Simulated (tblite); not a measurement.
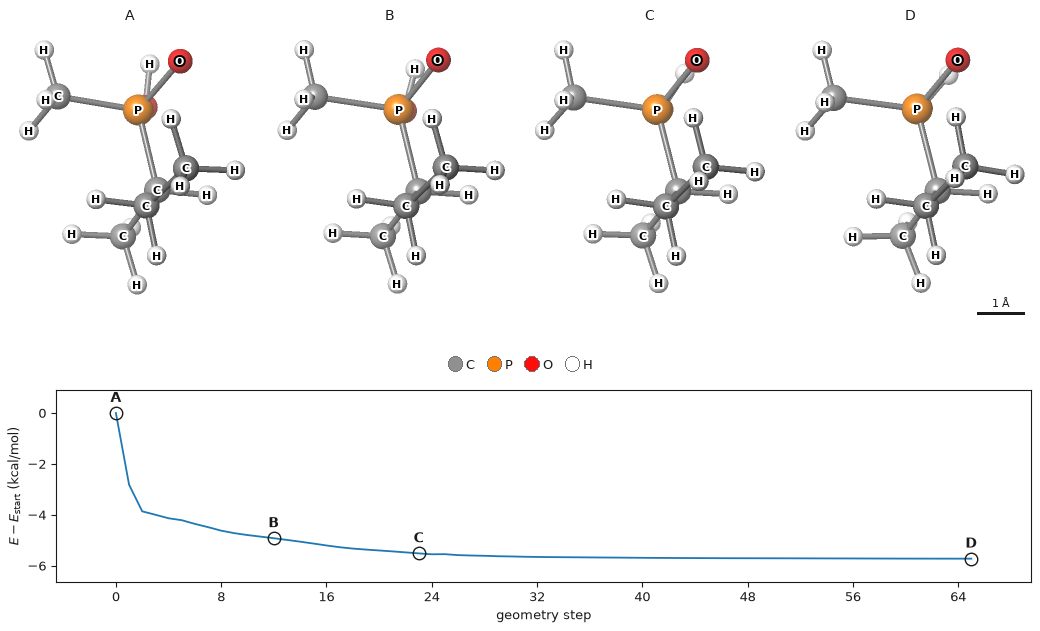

Frames of a relaxation of C$_{5}$H$_{13}$O$_{2}$P, marked on the history of the run. The picture is a ball-and-stick view, seen from a free direction.

Level of theory: GFN2-xTB geometry optimisation, gas phase in tblite. 

What happens along the run?

Answer. The atom that moves furthest after the best rigid fit is an H atom (0.47 Å). By element the largest moves are H 0.47 Å, C 0.13 Å, O 0.11 Å, P 0.03 Å. Some distances before and after: C–P 1.771 → 1.833 Å, C–P 1.810 → 1.851 Å, O–P 1.508 → 1.470 Å, H–O 0.986 → 0.959 Å. Bond angles that change, for instance: P–O–H 112.4° → 106.6°, P–C–H 111.0° → 106.8°, C–C–H 107.2° → 109.6°. Groups turn about O–P by about 35°. Over 65 geometry steps the energy falls by 5.72 kcal/mol. From step 0 to 12: an H atom moves most (0.17 Å), energy −4.92 kcal/mol. From step 12 to 23: an H atom moves most (0.23 Å), energy −0.59 kcal/mol. From step 23 to 65: an H atom moves most (0.11 Å), energy −0.21 kcal/mol.

```csv
step,"E − E(0), kcal/mol"
0,0.00
1,-2.82
2,-3.86
3,-4.00
4,-4.13
5,-4.21
6,-4.35
7,-4.48
8,-4.62
9,-4.72
10,-4.79
13,-4.98
16,-5.20
19,-5.36
22,-5.47
24,-5.55
27,-5.60
30,-5.63
33,-5.66
36,-5.67
39,-5.68
42,-5.69
45,-5.70
48,-5.70
51,-5.71
53,-5.71
56,-5.71
59,-5.72
62,-5.72
65,-5.72
```

The GFN2-xTB geometry optimisation behind this (21 atoms in its input) needed 0.38 s of wall time on one thread of Arm Neoverse V2, with a peak memory of 0.18 GiB. The host was shared, so the time is rough.
